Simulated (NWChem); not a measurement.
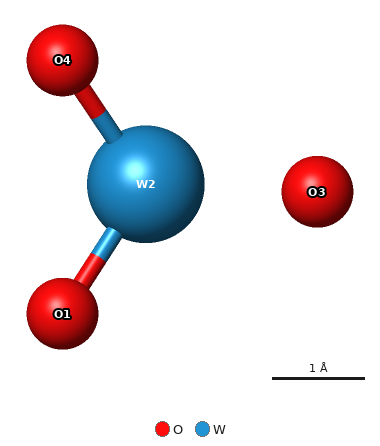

Figure 1. The structure (ball-and-stick view, seen at a tilt; atoms are numbered from 1 in the order of the input). Sticks mark near contacts. Bond lengths as drawn: O–W 1.72 Å.

**Single-point calculation, with input and output: WO3**

The run: single-point calculation of WO3. Method and program: PBE/def2-SVPD, RKS, core potentials def2-SVPD (NWChem 7.3.0).

A bond length was changed on purpose from its optimised value. The run did not end well.

The input
```
start test
title "O3W"
memory stack 880 mb heap 220 mb global 1100 mb
charge 0
geometry units angstrom noautosym nocenter noautoz
  O       -0.668958       0.523097       1.665617
  W       -0.797858      -0.025803       0.045417
  O        1.071700      -1.143300      -0.433900
  O       -0.843658       1.359397      -0.965683
end
basis spherical bse
  * library def2-SVPD
end
ecp bse
  W library def2-SVPD
end
dft
  xc xpbe96 cpbe96
  grid fine
  convergence energy 1e-08
  iterations 100
  mulliken
  print medium
end
task dft
```

Run on 1 thread of Intel Xeon (Sapphire Rapids), 16 GiB of memory available, shared host.

Run as:
```bash
nwchem test.nw > test.out
```

What the program printed
```
Northwest Computational Chemistry Package (NWChem) 7.3.0
             --------------------------------------------------------

           Job information
           ---------------

    nwchem branch   = 7.3.0
    use scalapack   = T
    input           = test.nw
    prefix          = test.
    data base       = ./test.db
    status          = startup
    nproc           =        1

           Memory information
           ------------------

    heap     =     28835834 doubles =      220.0 Mbytes
    stack    =    115343359 doubles =      880.0 Mbytes
    global   =    144179200 doubles =     1100.0 Mbytes (distinct from heap & stack)
    total    =    288358393 doubles =     2200.0 Mbytes
    verify   = yes
    hardfail = no

           Directory information
           ---------------------

  0 permanent = .
  0 scratch   = .

                                NWChem Input Module
                                -------------------

                                        O3W
                                        ---

 Scaling coordinates for geometry "geometry" by  1.889725989
 (inverse scale =  0.529177249)

                             Geometry "geometry" -> ""
                             -------------------------

 Output coordinates in angstroms (scale by  1.889725989 to convert to a.u.)

  No.       Tag          Charge          X              Y              Z
 ---- ---------------- ---------- -------------- -------------- --------------
    1 O                    8.0000    -0.66895800     0.52309700     1.66561700
    2 W                   74.0000    -0.79785800    -0.02580300     0.04541700
    3 O                    8.0000     1.07170000    -1.14330000    -0.43390000
    4 O                    8.0000    -0.84365800     1.35939700    -0.96568300

      Atomic Mass
      -----------

      O                 15.994910
      W                183.951000

 Effective nuclear repulsion energy (a.u.)     539.1214440889

            Nuclear Dipole moment (a.u.)
            ----------------------------
        X                 Y               Z
 ---------------- ---------------- ----------------
  -118.2379252288     7.5667085227    10.3729516157

            XYZ format geometry
            -------------------
     4
 geometry
 O                    -0.66895800     0.52309700     1.66561700
 W                    -0.79785800    -0.02580300     0.04541700
 O                     1.07170000    -1.14330000    -0.43390000
 O                    -0.84365800     1.35939700    -0.96568300

 ==============================================================================
                                internuclear distances
 ------------------------------------------------------------------------------
       center one      |      center two      | atomic units |  angstroms
 ------------------------------------------------------------------------------
    2 W                |   1 O                |     3.24183  |     1.71550
    3 O                |   2 W                |     4.21447  |     2.23020
    4 O                |   2 W                |     3.24197  |     1.71558
 ------------------------------------------------------------------------------
                         number of included internuclear distances:          3
 ==============================================================================

 ==============================================================================
                                 internuclear angles
 ------------------------------------------------------------------------------
        center 1       |       center 2       |       center 3       |  degrees
 ------------------------------------------------------------------------------
    1 O                |   2 W                |   3 O                |   107.48
    1 O                |   2 W                |   4 O                |   107.47
    3 O                |   2 W                |   4 O                |   107.48
 ------------------------------------------------------------------------------
                            number of included internuclear angles:          3
 ==============================================================================

 Summary of "ao basis" -> "" (spherical)
 ------------------------------------------------------------------------------
       Tag                 Description            Shells   Functions and Types
 ---------------- ------------------------------  ------  ---------------------
 *                         def2-SVPD                  on all atoms

                 ECP       "ecp basis" -> "" (cartesian)
                -----
  [basis functions not shown]

                                 NWChem DFT Module
                                 -----------------

                                        O3W

                      Basis "ao basis" -> "ao basis" (spherical)
                      -----
  [basis functions not shown]

 Summary of "ao basis" -> "ao basis" (spherical)
 ------------------------------------------------------------------------------
       Tag                 Description            Shells   Functions and Types
 ---------------- ------------------------------  ------  ---------------------
 O                         def2-SVPD                 9       23   4s3p2d
 W                         def2-SVPD                13       35   6s4p2d1f

 Summary of "ao basis" -> "ao basis" (spherical)
 ------------------------------------------------------------------------------
       Tag                 Description            Shells   Functions and Types
 ---------------- ------------------------------  ------  ---------------------
 O                         def2-SVPD                 9       23   4s3p2d
 W                         def2-SVPD                13       35   6s4p2d1f

  Caching 1-el integrals
  itol2e modified to match energy
  convergence criterion.
  tol_rho modified to match energy
  convergence criterion.

            General Information
            -------------------
          SCF calculation type: DFT
          Wavefunction type:  closed shell.
          No. of atoms     :     4
          No. of electrons :    38
           Alpha electrons :    19
            Beta electrons :    19
          Charge           :     0
          Spin multiplicity:     1
          Use of symmetry is: off; symmetry adaption is: off
          Maximum number of iterations: 100
          AO basis - number of functions:   104
                     number of shells:    40
          Convergence on energy requested:  1.00D-08
          Convergence on density requested:  1.00D-05
          Convergence on gradient requested:  5.00D-04

              XC Information
              --------------
          PerdewBurkeErnzerhof Exchange Functional  1.000
            Perdew 1991 LDA Correlation Functional  1.000 local
           PerdewBurkeErnz. Correlation Functional  1.000 non-local

             Grid Information
             ----------------
          Grid used for XC integration:  fine
          Radial quadrature: Mura-Knowles
          Angular quadrature: Lebedev.
          Tag              B.-S. Rad. Rad. Pts. Rad. Cut. Ang. Pts.
          ---              ---------- --------- --------- ---------
          O                   0.60       70          12.0       590
          W                   1.35      141          11.0       974
          Grid pruning is: on
          Number of quadrature shells:   351
          Spatial weights used:  Erf1

          Convergence Information
          -----------------------
          Convergence aids based upon iterative change in
          total energy or number of iterations.
          Levelshifting, if invoked, occurs when the
          HOMO/LUMO gap drops below (HL_TOL):  1.00D-02
          DIIS, if invoked, will attempt to extrapolate
          using up to (NFOCK): 10 stored Fock matrices.

                    Damping( 0%)  Levelshifting(0.5)       DIIS
                  --------------- ------------------- ---------------
          dE  on:    start            ASAP                start
          dE off:    2 iters        100 iters           100 iters

      Screening Tolerance Information
      -------------------------------
          Density screening/tol_rho:  1.00D-11
          AO Gaussian exp screening on grid/accAOfunc:  18
          CD Gaussian exp screening on grid/accCDfunc:  20
          XC Gaussian exp screening on grid/accXCfunc:  20
          Schwarz screening/accCoul:  1.00D-09

      Superposition of Atomic Density Guess
      -------------------------------------

 Sum of atomic energies:        -297.25946867

      Non-variational initial energy
      ------------------------------

 Total energy =    -289.693479
 1-e energy   =    -677.707258
 2-e energy   =     258.908363
 HOMO         =      -0.417567
 LUMO         =      -0.129658

   Time after variat. SCF:      0.6

     ---------------------------------------------
      Total Density - Mulliken Population Analysis
     ---------------------------------------------

    Atom       Charge   Shell Charges
 -----------   ------   -------------------------------------------------------
    1 O    8     9.27   1.99  1.16  0.74  0.03  3.16  2.01  0.16  0.01  0.01
    2 W   14     9.74   0.04 -0.35  1.79  0.54  0.20  0.07  5.48  0.55 -0.09 -0.03  1.40  0.03  0.11
    3 O    8     9.71   1.99  1.17  0.80  0.03  3.20  2.28  0.22  0.00  0.01
    4 O    8     9.28   1.99  1.16  0.74  0.03  3.16  2.01  0.16  0.01  0.01
   Time prior to 1st pass:      0.6

 Grid_pts file          = ./test.gridpts.0
 Record size in doubles =  12289        No. of grid_pts per rec  =   3070
 Max. records in memory =    124        Max. recs in file   = *********

           Memory utilization after 1st SCF pass:
           Heap Space remaining (MW):        0.00                 194
          Stack Space remaining (MW):      115.34           115342668

   convergence    iter        energy       DeltaE   RMS-Dens  Diis-err    time
 ---------------- ----- ----------------- --------- --------- ---------  ------
 d= 0,ls=0.0,diis     1   -291.3455646121 -4.20D+02  9.58D-02  7.11D+00     2.7
 d= 0,ls=0.0,diis     2   -275.8522678329  1.55D+01  7.95D-02  8.76D+01     4.5
 d= 0,ls=0.0,diis     3   -291.9165964041 -1.61D+01  3.63D-02  5.38D+00     6.9
 d= 0,ls=0.5,diis     4   -285.2861693459  6.63D+00  4.07D-03  2.35D+01     9.0
 d= 0,ls=0.5,diis     5   -286.1684412343 -8.82D-01  2.91D-03  2.39D+01    11.5
 d= 0,ls=0.5,diis     6   -286.8038195149 -6.35D-01  1.49D-03  2.49D+01    13.3
 d= 0,ls=0.5,diis     7   -287.0517575171 -2.48D-01  1.26D-03  2.55D+01    15.0
 d= 0,ls=0.5,diis     8   -287.2777126773 -2.26D-01  9.78D-04  2.58D+01    16.6
 d= 0,ls=0.5,diis     9   -287.4379818640 -1.60D-01  9.17D-04  2.60D+01    18.3
 d= 0,ls=0.5,diis    10   -287.6016146975 -1.64D-01  1.35D-03  2.61D+01    19.9
 d= 0,ls=0.5,diis    11   -287.8618054655 -2.60D-01  2.68D-02  2.59D+01    22.8
 d= 0,ls=0.5,diis    12   -292.1921764403 -4.33D+00  6.92D-03  1.23D+00    26.0
 d= 0,ls=0.5,diis    13   -292.2761197551 -8.39D-02  5.07D-03  1.10D+00    29.1
  Resetting Diis
 d= 0,ls=0.5,diis    14   -292.2622277469  1.39D-02  3.04D-03  1.33D+00    32.2
 d= 0,ls=0.5,diis    15   -292.1960689380  6.62D-02  1.98D-02  1.81D+00    34.1
 d= 0,ls=0.5,diis    16   -291.1572677186  1.04D+00  4.34D-03  1.31D+01    35.9
 d= 0,ls=0.5,diis    17   -291.5079998605 -3.51D-01  2.31D-03  9.00D+00    38.4
 d= 0,ls=0.5,diis    18   -291.7771309695 -2.69D-01  2.37D-03  6.22D+00    41.1
 d= 0,ls=0.5,diis    19   -292.0123514886 -2.35D-01  1.57D-03  3.87D+00    43.2
 d= 0,ls=0.5,diis    20   -292.1250300189 -1.13D-01  1.28D-03  2.76D+00    45.5
 d= 0,ls=0.5,diis    21   -292.2095562205 -8.45D-02  1.10D-03  1.95D+00    47.8
 d= 0,ls=0.5,diis    22   -292.2753799955 -6.58D-02  1.18D-03  1.34D+00    50.0
 d= 0,ls=0.5,diis    23   -292.3336206824 -5.82D-02  1.11D-03  7.97D-01    52.2
 d= 0,ls=0.5,diis    24   -292.3747491950 -4.11D-02  1.07D-03  4.25D-01    54.1
 d= 0,ls=0.5,diis    25   -292.4031987358 -2.84D-02  8.15D-04  1.84D-01    56.4
 d= 0,ls=0.5,diis    26   -292.4165090189 -1.33D-02  5.67D-04  8.34D-02    59.0
 d= 0,ls=0.5,diis    27   -292.4219730006 -5.46D-03  4.35D-04  4.73D-02    61.7
 d= 0,ls=0.5,diis    28   -292.4244990221 -2.53D-03  3.51D-04  3.33D-02    63.9
 d= 0,ls=0.5,diis    29   -292.4260078981 -1.51D-03  3.06D-04  2.55D-02    66.7
 d= 0,ls=0.5,diis    30   -292.4272308187 -1.22D-03  2.76D-04  1.90D-02    68.8
 d= 0,ls=0.5,diis    31   -292.4282178010 -9.87D-04  2.62D-04  1.36D-02    70.5
 d= 0,ls=0.5,diis    32   -292.4289986361 -7.81D-04  2.09D-04  9.37D-03    72.3
 d= 0,ls=0.5,diis    33   -292.4292658108 -2.67D-04  1.79D-04  8.89D-03    74.1
 d= 0,ls=0.5,diis    34   -292.4295367666 -2.71D-04  1.80D-04  8.06D-03    75.7
 d= 0,ls=0.5,diis    35   -292.4300066162 -4.70D-04  1.52D-04  5.31D-03    77.4
 d= 0,ls=0.5,diis    36   -292.4302508410 -2.44D-04  1.33D-04  4.29D-03    79.1
 d= 0,ls=0.5,diis    37   -292.4303944912 -1.44D-04  1.19D-04  3.88D-03    80.8
 d= 0,ls=0.5,diis    38   -292.4305199370 -1.25D-04  1.11D-04  3.47D-03    82.4
 d= 0,ls=0.5,diis    39   -292.4306459169 -1.26D-04  1.01D-04  2.95D-03    84.1
 d= 0,ls=0.5,diis    40   -292.4307560198 -1.10D-04  9.28D-05  2.47D-03    85.8
 d= 0,ls=0.5,diis    41   -292.4308518433 -9.58D-05  8.60D-05  2.05D-03    87.5
 d= 0,ls=0.5,diis    42   -292.4309343848 -8.25D-05  7.56D-05  1.70D-03    89.1
 d= 0,ls=0.5,diis    43   -292.4309718256 -3.74D-05  6.84D-05  1.64D-03    90.8
 d= 0,ls=0.5,diis    44   -292.4310198568 -4.80D-05  6.22D-05  1.46D-03    92.5
 d= 0,ls=0.5,diis    45   -292.4310601899 -4.03D-05  5.72D-05  1.30D-03    94.5
 d= 0,ls=0.5,diis    46   -292.4310994385 -3.92D-05  5.24D-05  1.13D-03    96.4
 d= 0,ls=0.5,diis    47   -292.4311307575 -3.13D-05  4.96D-05  9.92D-04    98.2
 d= 0,ls=0.5,diis    48   -292.4311604798 -2.97D-05  4.51D-05  8.62D-04   100.0
 d= 0,ls=0.5,diis    49   -292.4311840468 -2.36D-05  4.09D-05  7.64D-04   101.8
 d= 0,ls=0.5,diis    50   -292.4312022502 -1.82D-05  3.67D-05  6.95D-04   104.3
 d= 0,ls=0.5,diis    51   -292.4312123933 -1.01D-05  3.26D-05  6.75D-04   106.3
 d= 0,ls=0.5,diis    52   -292.4312222845 -9.89D-06  3.09D-05  6.47D-04   108.9
 d= 0,ls=0.5,diis    53   -292.4312337349 -1.15D-05  2.80D-05  6.01D-04   110.9
 d= 0,ls=0.5,diis    54   -292.4312430726 -9.34D-06  2.79D-05  5.63D-04   113.6
 d= 0,ls=0.5,diis    55   -292.4312554784 -1.24D-05  2.52D-05  4.99D-04   115.8
 d= 0,ls=0.5,diis    56   -292.4312604654 -4.99D-06  2.31D-05  4.80D-04   117.9
 d= 0,ls=0.5,diis    57   -292.4312671588 -6.69D-06  2.14D-05  4.52D-04   120.3
 d= 0,ls=0.5,diis    58   -292.4312711227 -3.96D-06  1.95D-05  4.44D-04   122.4
 d= 0,ls=0.5,diis    59   -292.4312776565 -6.53D-06  1.91D-05  4.12D-04   124.5
 d= 0,ls=0.5,diis    60   -292.4312854152 -7.76D-06  2.10D-05  3.67D-04   126.6
 d= 0,ls=0.5,diis    61   -292.4312961125 -1.07D-05  1.91D-05  2.99D-04   128.6
 d= 0,ls=0.5,diis    62   -292.4313043852 -8.27D-06  1.93D-05  2.49D-04   130.9
 d= 0,ls=0.5,diis    63   -292.4313117561 -7.37D-06  1.75D-05  2.05D-04   133.9
 d= 0,ls=0.5,diis    64   -292.4313174208 -5.66D-06  1.59D-05  1.74D-04   136.8
 d= 0,ls=0.5,diis    65   -292.4313215900 -4.17D-06  1.58D-05  1.52D-04   138.6
 d= 0,ls=0.5,diis    66   -292.4313260855 -4.50D-06  1.40D-05  1.26D-04   140.2
 d= 0,ls=0.5,diis    67   -292.4313292707 -3.19D-06  1.27D-05  1.11D-04   141.9
```

What the run reported

| quantity | value |
| --- | --- |
| outcome | stopped at the time limit |
| basis functions | 104 |
| wall time | 2.4 min |
| peak memory | 0.12 GiB |

Diagnosis

The run was cut off by its time limit, so the output is incomplete.
